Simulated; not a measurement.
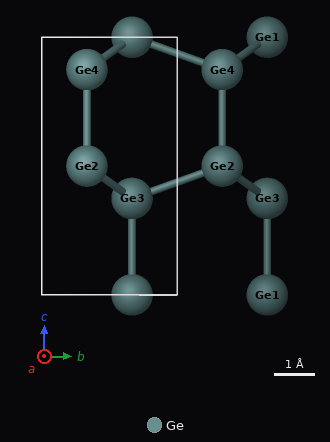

Figure 1. The structure (ball-and-stick view of the cell of the calculation, repeated 1 × 2 × 1, along the a axis; atoms are numbered from 1 in the order of the input). An atom can appear more than once, as a periodic image.

**Single-point calculation, with input and output: Ge**

System: Ge (P6₃/mmc, 4 atoms in the cell).
Method: DFT, PBE, plane waves, PAW.

The structure was built on a prototype by a generator. The geometry comes from this level: r2SCAN.

Input file
```yaml
crystal:
  lattice:
    - [3.9976152109, 0.0, 0.0]
    - [-1.9988076054, 3.4620363272, 0.0]
    - [0.0, 0.0, 6.5928195187]
  atoms:
    - { symbol: Ge, position: [0.3333333333, 0.6666666667, 0.000369599] }
    - { symbol: Ge, position: [0.6666666667, 0.3333333333, 0.500369599] }
    - { symbol: Ge, position: [0.3333333333, 0.6666666667, 0.374630401] }
    - { symbol: Ge, position: [0.6666666667, 0.3333333333, 0.874630401] }
kpoints:
  mp_grid: { grid: [6, 6, 4] }
hamiltonian:
  xc: pbe
scf:
  occupations: { method: fermi_dirac, width: 0.02 }
  n_extra_bands: 5
  convergence: { dr2_threshold: 0.0 }
  max_iter: 53
output:
  forces: true
  stress: true
  eigenvalues: true
```

Run on 4 threads of Arm Neoverse N1, 90 GiB of memory available, shared host.

Run as:
```bash
dft run input.yaml --threads 4 --pin off --max-ram 3686MiB --backend cpu --events-out ev --progress --plain --runs-dir out
```

Log
```
Error: invalid value for `scf.convergence.dr2_threshold`: must be finite and > 0; got 0 eV
```

Outcome

| quantity | value |
| --- | --- |
| outcome | refused by the program |
| space group (tolerance 0.01 Å) | P6₃/mmc (194) |

What went wrong

Some settings of this run were drawn to be unusual or wrong. The program refused the input: “invalid value for `scf.convergence.dr2_threshold`: must be finite and > 0; got 0 eV”

Timing: the run behind this (4 atoms in its input) lasted 0.03 s of wall time on 4 threads of Arm Neoverse N1. The machine was shared, and the program was a development build.
